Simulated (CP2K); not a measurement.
Consider 2-formylthiazole at its PBE geometry (Å).

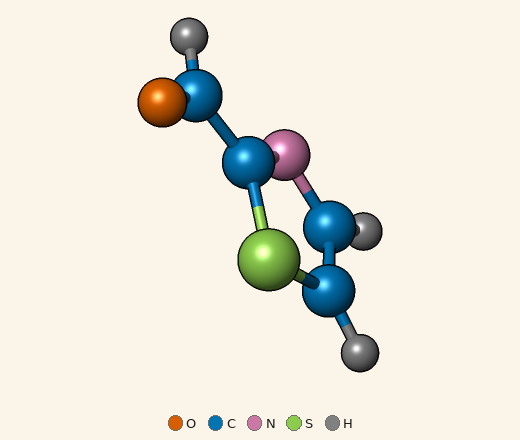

The molecule (oxygen orange, carbon blue, nitrogen pink, sulfur green, hydrogen grey).

```xyz
10

O    -2.6623   -1.1471   -0.8115
C    -1.9343   -0.8899    0.1433
C    -0.6074   -0.2723    0.0203
N     0.1743    0.0052    1.0523
C     1.3419    0.5644    0.6262
C     1.4595    0.7194   -0.7435
S     0.0613    0.1456   -1.5353
H    -2.2273   -1.1129    1.1941
H     2.0989    0.8527    1.3529
H     2.2954    1.1349   -1.2988
```

Method: CP2K XAS_TDP, all-electron GAPW, PBEh(45%), aug-cc-pVDZ, TDA, ZORA, spin–orbit coupling.

Where do the S L₂,₃-edge lines lie, and how strong are they?

Leading lines: S7 166.10 eV. The leading line of an atom is its first one with 35 % of the strongest within 2.5 eV of its lowest line over the strength cut. 

The first six lines of each atom computed with a strength over 0.0003:

```
              atom  energy (eV)  states  strength, one atom
S7 (bonded to 2 C)       164.61       2              0.0004
                         164.69       2              0.0019
                         165.02       1              0.0019
                         165.76       2              0.0017
                         166.10       1              0.0037
                         166.83       2              0.0011
```

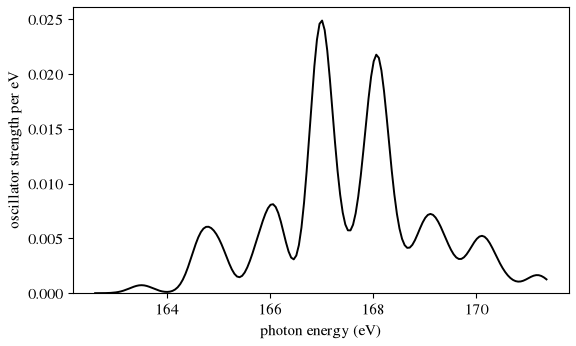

All atoms added, broadened by 0.5 eV.

Lines are vertical, at one geometry, with no vibrational structure. Without a correction of the core level, line positions, and the gaps between valence and Rydberg lines, follow the share of exact exchange. Rydberg lines, and the discretised continuum above threshold, depend on the basis and the box.

Run time: 91 s on 2 threads of Arm Neoverse V1, shared host (CP2K, core-level spectrum, PBEh(45%), all-electron, C4H3NOS, 10 atoms, basis aug-cc-pVDZ).

[Banner, clock and machine lines of the logs are left out without a mark of their own.]

[Logs are printed without paths, hosts, clocks, repeated set-up lines and the standing remarks that a program may print on its own settings, such as how far it seeks lower states.]

[Hosts, paths, dates, database ids (printed as entryN), source tags and the programs' standing remarks are cut or masked in the printed files.]
